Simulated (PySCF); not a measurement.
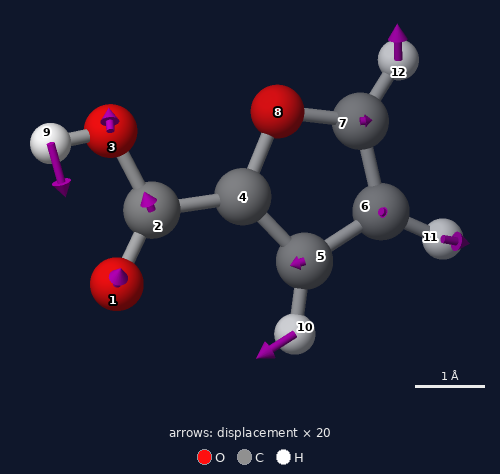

This is a relaxation of C5H4O3. The starting structure is drawn; purple arrows show the displacements, magnified 20 times. The two geometries are superimposed by the best rigid fit.

Style: ball-and-stick. Shown at a tilt.

The start comes from GFN2-xTB.

Method: PySCF, PBE0-D3(BJ)/def2-SVP geometry optimisation, gas phase. 

### Which element moves most?

Hydrogen: up to 0.043 Å, against 0.021 Å for oxygen.

### What happened in the run?

The energy falls by 0.038 eV in 9 geometry steps. Largest force component: 0.68 eV/Å at the start, 0.011 eV/Å at the end. The largest move after the best rigid fit is that of H9, 0.043 Å. By element the largest moves are H 0.043 Å, O 0.021 Å, C 0.016 Å. Among the contacts that change: C5–H10 1.070 → 1.087 Å, C5–C6 1.407 → 1.422 Å, C7–O8 1.331 → 1.339 Å, C4–C5 1.376 → 1.370 Å. Bond angles that change, for instance: C2–O3–H9 109.8° → 105.9°.

Time and hardware: the PBE0-D3(BJ)/def2-SVP geometry optimisation behind this (12 atoms in its input) took 56 s of wall time on one thread (processor not recorded).
